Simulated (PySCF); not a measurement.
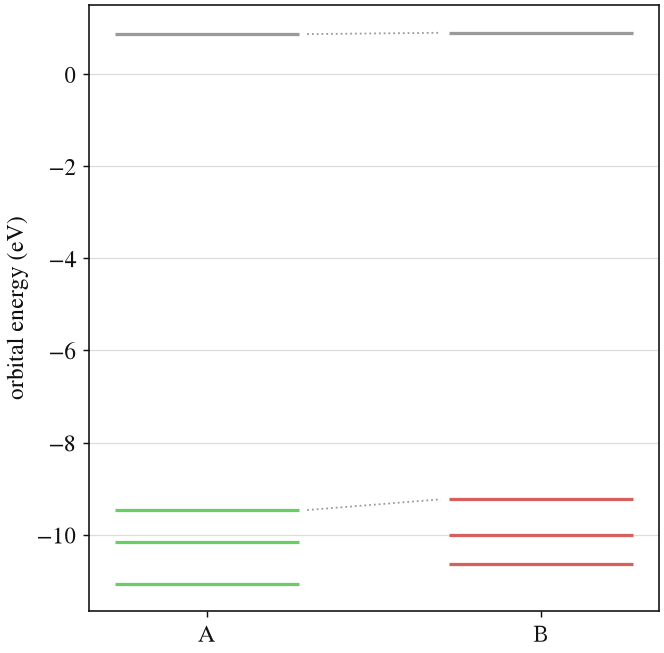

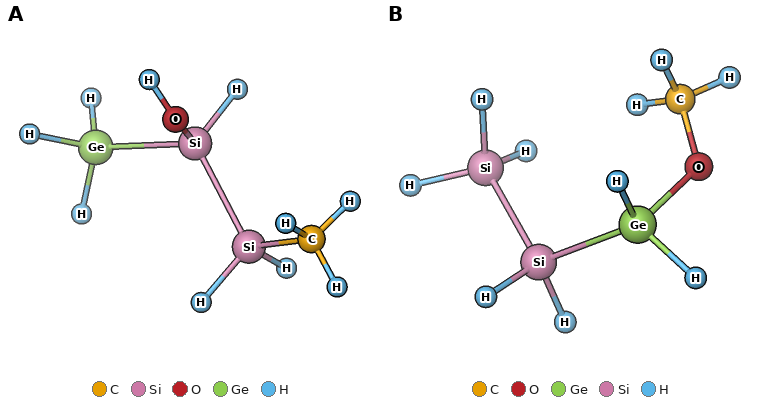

Related molecules: A is CH₁₀GeOSi₂, SMILES C[SiH2][Si@H](O)[GeH3], singlet; B is CH₁₀GeOSi₂, SMILES C[O][GeH2][SiH2][SiH3], singlet. Frontier orbital energies, ωB97X-D/def2-SVPD with PySCF 2.14.0, at a GFN2-xTB geometry (no frequency check); drawn are at most three filled levels and, in grey, the LUMO with any level within 0.03 eV of it; dotted lines join the HOMOs and the LUMOs.

What does the change do to the frontier levels?

From A to B the HOMO rises by 0.23 eV and the LUMO hardly moves, so the separation goes from 10.33 to 10.13 eV.

Limits of at least one run: empty levels above zero depend strongly on the basis; one conformer of a flexible molecule; the tight-binding geometry is rougher than a DFT one and adds to the error.

Of two timed runs behind this (TDDFT wB97X-D/def2-SVPD; inputs of 15 atoms), the shorter took 95 s of wall time and the longer 1.7 min, on one thread of Intel Xeon at 2.5 GHz. The hosts were shared with other jobs, which can slow a run.
